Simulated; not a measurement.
## Run report: SnH3Cl3O, molecular dynamics (part 1 of 5)

The run: molecular dynamics of SnH3Cl3O. Method and program: RKS PBE0/def2-SVP.

It belongs to a series of runs on one base structure; here: dynamics from the highest image of the converged band. Figures and captions count atoms from 1; the log counts them from 0 in places.

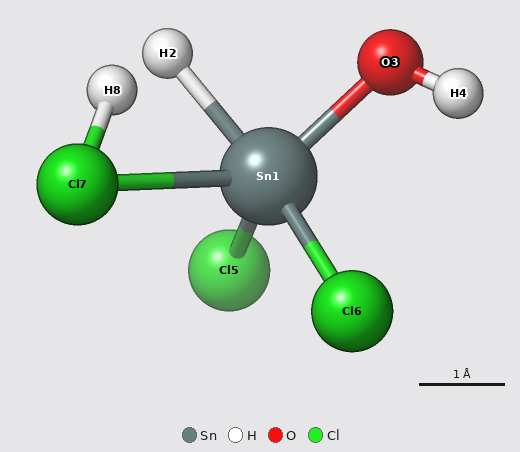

The input geometry (ball-and-stick view, seen at a tilt; atoms are numbered from 1 in the order of the input). Sticks mark near contacts. Bond lengths as drawn: Cl–H 1.55 Å, Cl–Sn 2.32 to 2.67 Å, H–O 0.97 Å, H–Sn 1.90 Å and O–Sn 1.97 Å.

### The input
```yaml
crystal:
  periodic: [false, false, false]
  atoms:
    - { symbol: Sn, position_ang: [-0.287894, -0.030193, -0.060566] }
    - { symbol: H, position_ang: [0.055824, 0.751791, 1.635004] }
    - { symbol: O, position_ang: [1.62875, -0.483757, -0.094683] }
    - { symbol: H, position_ang: [1.788669, -1.179857, -0.748] }
    - { symbol: Cl, position_ang: [-0.935391, 1.929775, -1.127692] }
    - { symbol: Cl, position_ang: [-1.125351, -1.7856, -1.371758] }
    - { symbol: Cl, position_ang: [-2.14606, -0.489985, 1.794091] }
    - { symbol: H, position_ang: [-0.843344, 0.335726, 1.982707] }
basis:
  gaussian: { orbitals: def2-SVP }
hamiltonian:
  xc: pbe0
md:
  timestep: 0.5
  n_steps: 200
  ensemble: nve
  temperature: 300.0
  initial_velocities: maxwell_boltzmann
  seed: 9405
```

Run as:
```bash
dft run input.yaml --threads 2 --pin off --max-ram 3072MiB --backend cpu --events-out ev --progress --plain --runs-dir out
```

### Log
```
Engine: dft, aarch64-unknown-linux-gnu
Functional definition: PBE0
  parameter a = 0.25
  parameter kappa = 0.804
  parameter beta = 0.06672455060314922
  exchange = (1 - a)*pbe_x(kappa = kappa, mu = beta*pi^2/3) + a*exact_x
  correlation = pbe_c(beta = beta)
1181 factors; integrals over basis functions are off by at most 2.9e-4 eV
mean field evaluation 1: about -45463.5200 eV, gradient 5.2e1 eV
mean field evaluation 2: about -45429.0767 eV, gradient 1.3e2 eV
mean field evaluation 4: about -45468.5513 eV, gradient 9.0e0 eV
mean field evaluation 8: about -45468.7646 eV, gradient 4.6e-1 eV
mean field evaluation 16: about -45468.7652 eV, gradient 5.3e-5 eV
mean field -45468.76515196 eV, -1670.9462994985 hartree, gradient 7.5e-6 eV, S^2 0.000000; 0 other end points of the search recorded, 0 dependent functions left out
the calculation of the forces begins
reference -45468.76517916 eV, -1670.9463004983 hartree; 42, 42 occupied and 67, 67 virtual orbitals, 1181 factors
md step     0: t =     0.00 fs  T =   300.0 K  F+E_penalty+E_count = -45468.76515196 eV  E_kin = 0.232668 eV  conserved = -45468.53248396 eV  (28 SCF iters)
these checks for a lower state are left out or cut short: starts, cluster_reference, orbital_swaps, neighbouring_geometries, increment
1181 factors; integrals over basis functions are off by at most 2.9e-4 eV
mean field -45468.76436454 eV, -1670.9462705616 hartree, gradient 1.3e-5 eV, S^2 0.000000; 0 other end points of the search recorded, 0 dependent functions left out
the calculation of the forces begins
reference -45468.76439175 eV, -1670.9462715615 hartree; 42, 42 occupied and 67, 67 virtual orbitals, 1181 factors
md step     1: t =     0.50 fs  T =   299.0 K  F+E_penalty+E_count = -45468.76436454 eV  E_kin = 0.231888 eV  conserved = -45468.53247653 eV  (30 SCF iters)
[... from here on the SCF iterations and repeated set-up lines of each step are left out, up to the last step ...]
md step     2: t =     1.00 fs  T =   295.1 K  F+E_penalty+E_count = -45468.76129659 eV  E_kin = 0.228853 eV  conserved = -45468.53244329 eV  (30 SCF iters)
md step     3: t =     1.50 fs  T =   288.9 K  F+E_penalty+E_count = -45468.75649343 eV  E_kin = 0.224096 eV  conserved = -45468.53239751 eV  (30 SCF iters)
md step     4: t =     2.00 fs  T =   281.5 K  F+E_penalty+E_count = -45468.75069115 eV  E_kin = 0.218336 eV  conserved = -45468.53235517 eV  (30 SCF iters)
md step     5: t =     2.50 fs  T =   273.7 K  F+E_penalty+E_count = -45468.74456455 eV  E_kin = 0.212236 eV  conserved = -45468.53232816 eV  (30 SCF iters)
md step     6: t =     3.00 fs  T =   265.9 K  F+E_penalty+E_count = -45468.73854050 eV  E_kin = 0.206221 eV  conserved = -45468.53231984 eV  (30 SCF iters)
md step     7: t =     3.50 fs  T =   258.4 K  F+E_penalty+E_count = -45468.73274440 eV  E_kin = 0.200420 eV  conserved = -45468.53232459 eV  (30 SCF iters)
md step     8: t =     4.00 fs  T =   251.1 K  F+E_penalty+E_count = -45468.72709278 eV  E_kin = 0.194763 eV  conserved = -45468.53232964 eV  (30 SCF iters)
md step     9: t =     4.50 fs  T =   243.9 K  F+E_penalty+E_count = -45468.72149547 eV  E_kin = 0.189175 eV  conserved = -45468.53232082 eV  (30 SCF iters)
md step    10: t =     5.00 fs  T =   237.0 K  F+E_penalty+E_count = -45468.71607866 eV  E_kin = 0.183789 eV  conserved = -45468.53228996 eV  (30 SCF iters)
md step    11: t =     5.50 fs  T =   230.9 K  F+E_penalty+E_count = -45468.71131356 eV  E_kin = 0.179073 eV  conserved = -45468.53224066 eV  (30 SCF iters)
md step    12: t =     6.00 fs  T =   226.6 K  F+E_penalty+E_count = -45468.70795850 eV  E_kin = 0.175769 eV  conserved = -45468.53218983 eV  (30 SCF iters)
md step    13: t =     6.50 fs  T =   225.2 K  F+E_penalty+E_count = -45468.70680324 eV  E_kin = 0.174643 eV  conserved = -45468.53216017 eV  (30 SCF iters)
md step    14: t =     7.00 fs  T =   227.1 K  F+E_penalty+E_count = -45468.70832711 eV  E_kin = 0.176158 eV  conserved = -45468.53216869 eV  (29 SCF iters)
md step    15: t =     7.50 fs  T =   232.4 K  F+E_penalty+E_count = -45468.71244859 eV  E_kin = 0.180231 eV  conserved = -45468.53221713 eV  (29 SCF iters)
md step    16: t =     8.00 fs  T =   240.1 K  F+E_penalty+E_count = -45468.71850181 eV  E_kin = 0.186208 eV  conserved = -45468.53229388 eV  (29 SCF iters)
md step    17: t =     8.50 fs  T =   248.9 K  F+E_penalty+E_count = -45468.72542467 eV  E_kin = 0.193043 eV  conserved = -45468.53238175 eV  (29 SCF iters)
md step    18: t =     9.00 fs  T =   257.3 K  F+E_penalty+E_count = -45468.73202746 eV  E_kin = 0.199558 eV  conserved = -45468.53246912 eV  (28 SCF iters)
md step    19: t =     9.50 fs  T =   263.9 K  F+E_penalty+E_count = -45468.73719063 eV  E_kin = 0.204639 eV  conserved = -45468.53255141 eV  (28 SCF iters)
md step    20: t =    10.00 fs  T =   267.3 K  F+E_penalty+E_count = -45468.73995380 eV  E_kin = 0.207329 eV  conserved = -45468.53262446 eV  (28 SCF iters)
md step    21: t =    10.50 fs  T =   266.8 K  F+E_penalty+E_count = -45468.73958454 eV  E_kin = 0.206908 eV  conserved = -45468.53267641 eV  (28 SCF iters)
md step    22: t =    11.00 fs  T =   261.8 K  F+E_penalty+E_count = -45468.73575721 eV  E_kin = 0.203076 eV  conserved = -45468.53268072 eV  (28 SCF iters)
md step    23: t =    11.50 fs  T =   253.1 K  F+E_penalty+E_count = -45468.72890833 eV  E_kin = 0.196301 eV  conserved = -45468.53260712 eV  (29 SCF iters)
md step    24: t =    12.00 fs  T =   242.6 K  F+E_penalty+E_count = -45468.72062971 eV  E_kin = 0.188185 eV  conserved = -45468.53244425 eV  (29 SCF iters)
md step    25: t =    12.50 fs  T =   234.1 K  F+E_penalty+E_count = -45468.71377072 eV  E_kin = 0.181547 eV  conserved = -45468.53222390 eV  (29 SCF iters)
md step    26: t =    13.00 fs  T =   231.9 K  F+E_penalty+E_count = -45468.71190081 eV  E_kin = 0.179874 eV  conserved = -45468.53202729 eV  (29 SCF iters)
md step    27: t =    13.50 fs  T =   240.0 K  F+E_penalty+E_count = -45468.71808343 eV  E_kin = 0.186132 eV  conserved = -45468.53195164 eV  (28 SCF iters)
md step    28: t =    14.00 fs  T =   259.7 K  F+E_penalty+E_count = -45468.73345682 eV  E_kin = 0.201404 eV  conserved = -45468.53205275 eV  (29 SCF iters)
md step    29: t =    14.50 fs  T =   289.0 K  F+E_penalty+E_count = -45468.75644105 eV  E_kin = 0.224134 eV  conserved = -45468.53230685 eV  (29 SCF iters)
md step    30: t =    15.00 fs  T =   323.0 K  F+E_penalty+E_count = -45468.78310753 eV  E_kin = 0.250483 eV  conserved = -45468.53262420 eV  (29 SCF iters)
md step    31: t =    15.50 fs  T =   355.4 K  F+E_penalty+E_count = -45468.80852286 eV  E_kin = 0.275623 eV  conserved = -45468.53289936 eV  (28 SCF iters)
md step    32: t =    16.00 fs  T =   380.7 K  F+E_penalty+E_count = -45468.82834825 eV  E_kin = 0.295291 eV  conserved = -45468.53305756 eV  (29 SCF iters)
md step    33: t =    16.50 fs  T =   395.8 K  F+E_penalty+E_count = -45468.84001328 eV  E_kin = 0.306942 eV  conserved = -45468.53307159 eV  (29 SCF iters)
md step    34: t =    17.00 fs  T =   400.0 K  F+E_penalty+E_count = -45468.84318255 eV  E_kin = 0.310227 eV  conserved = -45468.53295520 eV  (29 SCF iters)
md step    35: t =    17.50 fs  T =   395.6 K  F+E_penalty+E_count = -45468.83958472 eV  E_kin = 0.306836 eV  conserved = -45468.53274851 eV  (29 SCF iters)
md step    36: t =    18.00 fs  T =   386.7 K  F+E_penalty+E_count = -45468.83241339 eV  E_kin = 0.299910 eV  conserved = -45468.53250337 eV  (29 SCF iters)
md step    37: t =    18.50 fs  T =   378.1 K  F+E_penalty+E_count = -45468.82551900 eV  E_kin = 0.293247 eV  conserved = -45468.53227165 eV  (29 SCF iters)
md step    38: t =    19.00 fs  T =   374.5 K  F+E_penalty+E_count = -45468.82257762 eV  E_kin = 0.290481 eV  conserved = -45468.53209700 eV  (29 SCF iters)
md step    39: t =    19.50 fs  T =   379.6 K  F+E_penalty+E_count = -45468.82637813 eV  E_kin = 0.294368 eV  conserved = -45468.53201004 eV  (29 SCF iters)
md step    40: t =    20.00 fs  T =   394.9 K  F+E_penalty+E_count = -45468.83831740 eV  E_kin = 0.306291 eV  conserved = -45468.53202632 eV  (29 SCF iters)
md step    41: t =    20.50 fs  T =   420.3 K  F+E_penalty+E_count = -45468.85814387 eV  E_kin = 0.325998 eV  conserved = -45468.53214611 eV  (28 SCF iters)
md step    42: t =    21.00 fs  T =   453.4 K  F+E_penalty+E_count = -45468.88395735 eV  E_kin = 0.351602 eV  conserved = -45468.53235530 eV  (28 SCF iters)
md step    43: t =    21.50 fs  T =   489.8 K  F+E_penalty+E_count = -45468.91245745 eV  E_kin = 0.379833 eV  conserved = -45468.53262476 eV  (29 SCF iters)
md step    44: t =    22.00 fs  T =   524.2 K  F+E_penalty+E_count = -45468.93943883 eV  E_kin = 0.406529 eV  conserved = -45468.53290935 eV  (28 SCF iters)
md step    45: t =    22.50 fs  T =   551.1 K  F+E_penalty+E_count = -45468.96053719 eV  E_kin = 0.427390 eV  conserved = -45468.53314721 eV  (29 SCF iters)
md step    46: t =    23.00 fs  T =   566.0 K  F+E_penalty+E_count = -45468.97221948 eV  E_kin = 0.438957 eV  conserved = -45468.53326240 eV  (29 SCF iters)
md step    47: t =    23.50 fs  T =   567.0 K  F+E_penalty+E_count = -45468.97294001 eV  E_kin = 0.439756 eV  conserved = -45468.53318377 eV  (28 SCF iters)
md step    48: t =    24.00 fs  T =   556.1 K  F+E_penalty+E_count = -45468.96417150 eV  E_kin = 0.431289 eV  conserved = -45468.53288279 eV  (28 SCF iters)
md step    49: t =    24.50 fs  T =   539.4 K  F+E_penalty+E_count = -45468.95072777 eV  E_kin = 0.418303 eV  conserved = -45468.53242469 eV  (28 SCF iters)
md step    50: t =    25.00 fs  T =   525.7 K  F+E_penalty+E_count = -45468.93967285 eV  E_kin = 0.407689 eV  conserved = -45468.53198415 eV  (28 SCF iters)
md step    51: t =    25.50 fs  T =   523.4 K  F+E_penalty+E_count = -45468.93766872 eV  E_kin = 0.405894 eV  conserved = -45468.53177430 eV  (28 SCF iters)
md step    52: t =    26.00 fs  T =   536.3 K  F+E_penalty+E_count = -45468.94785019 eV  E_kin = 0.415940 eV  conserved = -45468.53190991 eV  (28 SCF iters)
md step    53: t =    26.50 fs  T =   562.0 K  F+E_penalty+E_count = -45468.96818177 eV  E_kin = 0.435863 eV  conserved = -45468.53231836 eV  (28 SCF iters)
md step    54: t =    27.00 fs  T =   592.8 K  F+E_penalty+E_count = -45468.99252363 eV  E_kin = 0.459732 eV  conserved = -45468.53279206 eV  (28 SCF iters)
md step    55: t =    27.50 fs  T =   619.6 K  F+E_penalty+E_count = -45469.01367752 eV  E_kin = 0.480549 eV  conserved = -45468.53312873 eV  (29 SCF iters)
md step    56: t =    28.00 fs  T =   635.9 K  F+E_penalty+E_count = -45469.02641381 eV  E_kin = 0.493178 eV  conserved = -45468.53323586 eV  (28 SCF iters)
md step    57: t =    28.50 fs  T =   639.3 K  F+E_penalty+E_count = -45469.02894384 eV  E_kin = 0.495807 eV  conserved = -45468.53313641 eV  (28 SCF iters)
md step    58: t =    29.00 fs  T =   631.5 K  F+E_penalty+E_count = -45469.02267696 eV  E_kin = 0.489765 eV  conserved = -45468.53291190 eV  (29 SCF iters)
md step    59: t =    29.50 fs  T =   616.8 K  F+E_penalty+E_count = -45469.01104090 eV  E_kin = 0.478395 eV  conserved = -45468.53264556 eV  (29 SCF iters)
md step    60: t =    30.00 fs  T =   600.6 K  F+E_penalty+E_count = -45468.99821162 eV  E_kin = 0.465817 eV  conserved = -45468.53239471 eV  (28 SCF iters)
md step    61: t =    30.50 fs  T =   588.0 K  F+E_penalty+E_count = -45468.98819069 eV  E_kin = 0.455999 eV  conserved = -45468.53219142 eV  (28 SCF iters)
md step    62: t =    31.00 fs  T =   583.1 K  F+E_penalty+E_count = -45468.98425091 eV  E_kin = 0.452195 eV  conserved = -45468.53205549 eV  (28 SCF iters)
md step    63: t =    31.50 fs  T =   588.7 K  F+E_penalty+E_count = -45468.98857051 eV  E_kin = 0.456563 eV  conserved = -45468.53200743 eV  (28 SCF iters)
md step    64: t =    32.00 fs  T =   605.8 K  F+E_penalty+E_count = -45469.00188703 eV  E_kin = 0.469818 eV  conserved = -45468.53206884 eV  (28 SCF iters)
md step    65: t =    32.50 fs  T =   633.0 K  F+E_penalty+E_count = -45469.02316817 eV  E_kin = 0.490917 eV  conserved = -45468.53225131 eV  (28 SCF iters)
md step    66: t =    33.00 fs  T =   666.5 K  F+E_penalty+E_count = -45469.04947001 eV  E_kin = 0.516930 eV  conserved = -45468.53254010 eV  (29 SCF iters)
md step    67: t =    33.50 fs  T =   700.6 K  F+E_penalty+E_count = -45469.07622406 eV  E_kin = 0.543341 eV  conserved = -45468.53288277 eV  (29 SCF iters)
md step    68: t =    34.00 fs  T =   728.4 K  F+E_penalty+E_count = -45469.09811290 eV  E_kin = 0.564924 eV  conserved = -45468.53318877 eV  (29 SCF iters)
md step    69: t =    34.50 fs  T =   744.2 K  F+E_penalty+E_count = -45469.11051141 eV  E_kin = 0.577165 eV  conserved = -45468.53334652 eV  (28 SCF iters)
md step    70: t =    35.00 fs  T =   745.2 K  F+E_penalty+E_count = -45469.11121883 eV  E_kin = 0.577962 eV  conserved = -45468.53325712 eV  (29 SCF iters)
md step    71: t =    35.50 fs  T =   733.7 K  F+E_penalty+E_count = -45469.10191241 eV  E_kin = 0.569020 eV  conserved = -45468.53289203 eV  (29 SCF iters)
md step    72: t =    36.00 fs  T =   717.0 K  F+E_penalty+E_count = -45469.08845094 eV  E_kin = 0.556099 eV  conserved = -45468.53235242 eV  (28 SCF iters)
md step    73: t =    36.50 fs  T =   705.8 K  F+E_penalty+E_count = -45469.07922165 eV  E_kin = 0.547355 eV  conserved = -45468.53186646 eV  (28 SCF iters)
md step    74: t =    37.00 fs  T =   709.1 K  F+E_penalty+E_count = -45469.08164625 eV  E_kin = 0.549961 eV  conserved = -45468.53168512 eV  (29 SCF iters)
md step    75: t =    37.50 fs  T =   730.5 K  F+E_penalty+E_count = -45469.09845579 eV  E_kin = 0.566540 eV  conserved = -45468.53191599 eV  (28 SCF iters)
md step    76: t =    38.00 fs  T =   765.5 K  F+E_penalty+E_count = -45469.12611490 eV  E_kin = 0.593675 eV  conserved = -45468.53244038 eV  (28 SCF iters)
md step    77: t =    38.50 fs  T =   804.0 K  F+E_penalty+E_count = -45469.15656604 eV  E_kin = 0.623569 eV  conserved = -45468.53299675 eV  (28 SCF iters)
md step    78: t =    39.00 fs  T =   835.2 K  F+E_penalty+E_count = -45469.18111884 eV  E_kin = 0.647769 eV  conserved = -45468.53334956 eV  (28 SCF iters)
md step    79: t =    39.50 fs  T =   851.8 K  F+E_penalty+E_count = -45469.19404268 eV  E_kin = 0.660640 eV  conserved = -45468.53340262 eV  (28 SCF iters)
md step    80: t =    40.00 fs  T =   852.2 K  F+E_penalty+E_count = -45469.19415245 eV  E_kin = 0.660953 eV  conserved = -45468.53319965 eV  (27 SCF iters)
md step    81: t =    40.50 fs  T =   839.9 K  F+E_penalty+E_count = -45469.18427585 eV  E_kin = 0.651417 eV  conserved = -45468.53285837 eV  (29 SCF iters)
md step    82: t =    41.00 fs  T =   821.4 K  F+E_penalty+E_count = -45469.16952543 eV  E_kin = 0.637025 eV  conserved = -45468.53250018 eV  (29 SCF iters)
md step    83: t =    41.50 fs  T =   803.6 K  F+E_penalty+E_count = -45469.15542798 eV  E_kin = 0.623218 eV  conserved = -45468.53220981 eV  (29 SCF iters)
md step    84: t =    42.00 fs  T =   792.4 K  F+E_penalty+E_count = -45469.14656853 eV  E_kin = 0.614543 eV  conserved = -45468.53202512 eV  (29 SCF iters)
md step    85: t =    42.50 fs  T =   791.7 K  F+E_penalty+E_count = -45469.14592948 eV  E_kin = 0.613979 eV  conserved = -45468.53195056 eV  (29 SCF iters)
md step    86: t =    43.00 fs  T =   803.0 K  F+E_penalty+E_count = -45469.15475316 eV  E_kin = 0.622775 eV  conserved = -45468.53197805 eV  (29 SCF iters)
md step    87: t =    43.50 fs  T =   825.9 K  F+E_penalty+E_count = -45469.17263318 eV  E_kin = 0.640532 eV  conserved = -45468.53210104 eV  (29 SCF iters)
md step    88: t =    44.00 fs  T =   857.8 K  F+E_penalty+E_count = -45469.19762446 eV  E_kin = 0.665310 eV  conserved = -45468.53231476 eV  (29 SCF iters)
md step    89: t =    44.50 fs  T =   894.5 K  F+E_penalty+E_count = -45469.22635908 eV  E_kin = 0.693753 eV  conserved = -45468.53260585 eV  (29 SCF iters)
md step    90: t =    45.00 fs  T =   930.2 K  F+E_penalty+E_count = -45469.25433150 eV  E_kin = 0.721399 eV  conserved = -45468.53293278 eV  (29 SCF iters)
md step    91: t =    45.50 fs  T =   958.5 K  F+E_penalty+E_count = -45469.27660852 eV  E_kin = 0.743393 eV  conserved = -45468.53321520 eV  (29 SCF iters)
md step    92: t =    46.00 fs  T =   974.5 K  F+E_penalty+E_count = -45469.28911319 eV  E_kin = 0.755771 eV  conserved = -45468.53334190 eV  (29 SCF iters)
md step    93: t =    46.50 fs  T =   976.2 K  F+E_penalty+E_count = -45469.29031763 eV  E_kin = 0.757104 eV  conserved = -45468.53321350 eV  (28 SCF iters)
md step    94: t =    47.00 fs  T =   966.8 K  F+E_penalty+E_count = -45469.28266109 eV  E_kin = 0.749844 eV  conserved = -45468.53281694 eV  (29 SCF iters)
md step    95: t =    47.50 fs  T =   954.5 K  F+E_penalty+E_count = -45469.27259081 eV  E_kin = 0.740304 eV  conserved = -45468.53228689 eV  (29 SCF iters)
md step    96: t =    48.00 fs  T =   949.7 K  F+E_penalty+E_count = -45469.26840330 eV  E_kin = 0.736527 eV  conserved = -45468.53187631 eV  (28 SCF iters)
md step    97: t =    48.50 fs  T =   960.1 K  F+E_penalty+E_count = -45469.27641682 eV  E_kin = 0.744606 eV  conserved = -45468.53181037 eV  (29 SCF iters)
md step    98: t =    49.00 fs  T =   987.0 K  F+E_penalty+E_count = -45469.29763013 eV  E_kin = 0.765504 eV  conserved = -45468.53212626 eV  (28 SCF iters)
md step    99: t =    49.50 fs  T =  1024.4 K  F+E_penalty+E_count = -45469.32716630 eV  E_kin = 0.794519 eV  conserved = -45468.53264770 eV  (25 SCF iters)
md step   100: t =    50.00 fs  T =  1062.1 K  F+E_penalty+E_count = -45469.35686568 eV  E_kin = 0.823748 eV  conserved = -45468.53311791 eV  (29 SCF iters)
md step   101: t =    50.50 fs  T =  1090.6 K  F+E_penalty+E_count = -45469.37915057 eV  E_kin = 0.845794 eV  conserved = -45468.53335706 eV  (28 SCF iters)
md step   102: t =    51.00 fs  T =  1104.4 K  F+E_penalty+E_count = -45469.38985988 eV  E_kin = 0.856537 eV  conserved = -45468.53332320 eV  (28 SCF iters)
md step   103: t =    51.50 fs  T =  1103.7 K  F+E_penalty+E_count = -45469.38905071 eV  E_kin = 0.855971 eV  conserved = -45468.53307971 eV  (28 SCF iters)
md step   104: t =    52.00 fs  T =  1092.7 K  F+E_penalty+E_count = -45469.38015559 eV  E_kin = 0.847424 eV  conserved = -45468.53273192 eV  (28 SCF iters)
md step   105: t =    52.50 fs  T =  1078.0 K  F+E_penalty+E_count = -45469.36840397 eV  E_kin = 0.836024 eV  conserved = -45468.53238041 eV  (27 SCF iters)
md step   106: t =    53.00 fs  T =  1066.5 K  F+E_penalty+E_count = -45469.35923043 eV  E_kin = 0.827129 eV  conserved = -45468.53210157 eV  (29 SCF iters)
md step   107: t =    53.50 fs  T =  1063.8 K  F+E_penalty+E_count = -45469.35702162 eV  E_kin = 0.825079 eV  conserved = -45468.53194300 eV  (29 SCF iters)
md step   108: t =    54.00 fs  T =  1073.3 K  F+E_penalty+E_count = -45469.36430074 eV  E_kin = 0.832373 eV  conserved = -45468.53192734 eV  (29 SCF iters)
md step   109: t =    54.50 fs  T =  1095.0 K  F+E_penalty+E_count = -45469.38132391 eV  E_kin = 0.849268 eV  conserved = -45468.53205610 eV  (28 SCF iters)
md step   110: t =    55.00 fs  T =  1126.6 K  F+E_penalty+E_count = -45469.40604292 eV  E_kin = 0.873731 eV  conserved = -45468.53231147 eV  (28 SCF iters)
md step   111: t =    55.50 fs  T =  1162.7 K  F+E_penalty+E_count = -45469.43441151 eV  E_kin = 0.901756 eV  conserved = -45468.53265524 eV  (28 SCF iters)
md step   112: t =    56.00 fs  T =  1196.6 K  F+E_penalty+E_count = -45469.46104839 eV  E_kin = 0.928024 eV  conserved = -45468.53302434 eV  (29 SCF iters)
```

Timing: the PBE0/def2-SVP dynamics run behind this (8 atoms in its input) took 13 min of wall time on 2 threads of Arm Neoverse V1, with a peak memory of 0.29 GiB. The host was shared, and the program was a development build.
